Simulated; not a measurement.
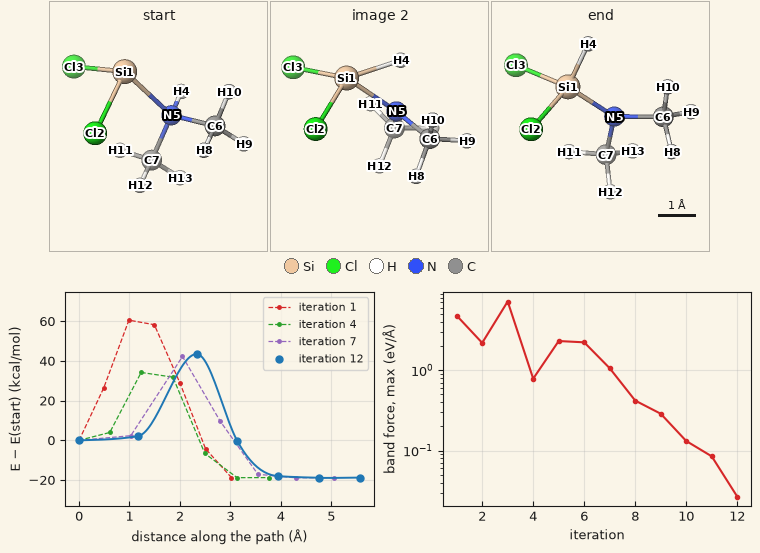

A search for the minimum-energy path of C$_{2}$H$_{7}$Cl$_{2}$NSi by the nudged elastic band. Images are numbered from 0 (start) to 6 (end). The plot follows the band through its iterations. The picture is a ball-and-stick view, seen from a free direction.

Computed with RKS PBE0-D4/def2-SVP.

Input
```yaml
crystal:
  periodic: [false, false, false]
  atoms:
    - {symbol: Si, position_ang: [-0.622807, -1.896028, -0.472596]}
    - {symbol: Cl, position_ang: [1.174309, -1.788209, -1.630955]}
    - {symbol: Cl, position_ang: [-2.069514, -1.200465, -1.893845]}
    - {symbol: H, position_ang: [-1.296005, 0.172256, 0.654200]}
    - {symbol: N, position_ang: [-0.367605, -0.006617, 0.276394]}
    - {symbol: C, position_ang: [0.587024, -0.079704, 1.391527]}
    - {symbol: C, position_ang: [-0.038220, 1.084811, -0.652505]}
    - {symbol: H, position_ang: [1.572055, -0.310737, 0.985882]}
    - {symbol: H, position_ang: [0.629914, 0.868612, 1.931818]}
    - {symbol: H, position_ang: [0.290500, -0.881015, 2.069029]}
    - {symbol: H, position_ang: [-0.779361, 1.110047, -1.448798]}
    - {symbol: H, position_ang: [0.939655, 0.886105, -1.086899]}
    - {symbol: H, position_ang: [-0.019945, 2.041045, -0.123351]}
basis:
  gaussian: {orbitals: def2-SVP}
hamiltonian: {xc: pbe0, dispersion: d4}
neb:
  images: 5
  climbing: true
  max_iterations: 40
  initial_path: idpp
  final_atoms:
    - {symbol: Si, position_ang: [-0.792284, -1.310135, -0.414115]}
    - {symbol: Cl, position_ang: [0.468606, -2.484688, -1.542403]}
    - {symbol: Cl, position_ang: [-2.404697, -0.908174, -1.606012]}
    - {symbol: H, position_ang: [-1.198973, -2.108013, 0.755185]}
    - {symbol: N, position_ang: [-0.099252, 0.138221, 0.114869]}
    - {symbol: C, position_ang: [0.633462, 0.180791, 1.360899]}
    - {symbol: C, position_ang: [0.176996, 1.248778, -0.767655]}
    - {symbol: H, position_ang: [1.719543, 0.156418, 1.201149]}
    - {symbol: H, position_ang: [0.392582, 1.097433, 1.911411]}
    - {symbol: H, position_ang: [0.366057, -0.668582, 1.993311]}
    - {symbol: H, position_ang: [-0.435067, 1.184676, -1.668279]}
    - {symbol: H, position_ang: [1.231988, 1.278016, -1.070024]}
    - {symbol: H, position_ang: [-0.058961, 2.195359, -0.268435]}
```

Command:
```bash
dft run in.yaml --threads 2 --pin off --events-out ev --progress --plain --max-ram 20480MiB --backend cpu
```

> Judge this run.

The run is converged, with reservations. The band converged in 12 iterations. The largest component of the band force went from 4.8 to 0.027 eV/Å. The climbing image converged on the top of the path. The largest force component is 0.31 eV/Å at the start and 0.39 eV/Å at the end; unless such forces sit on atoms held in place, that end is no minimum, and the barrier measured from it can be far off. The first iteration put the highest image at 60.6 kcal/mol. The energy climbs by 43.5 kcal/mol to image 2 and then falls by 62.3 kcal/mol, so the end point sits at −18.8 kcal/mol. Image 5 lies below both ends, at −18.9 kcal/mol, so an end isn't at the bottom of its valley.

The run took of the order of 10 core-minutes on a shared host.

Hardware: 2 threads of AMD EPYC 7R13. The machine was shared with other jobs. The program was a development build.
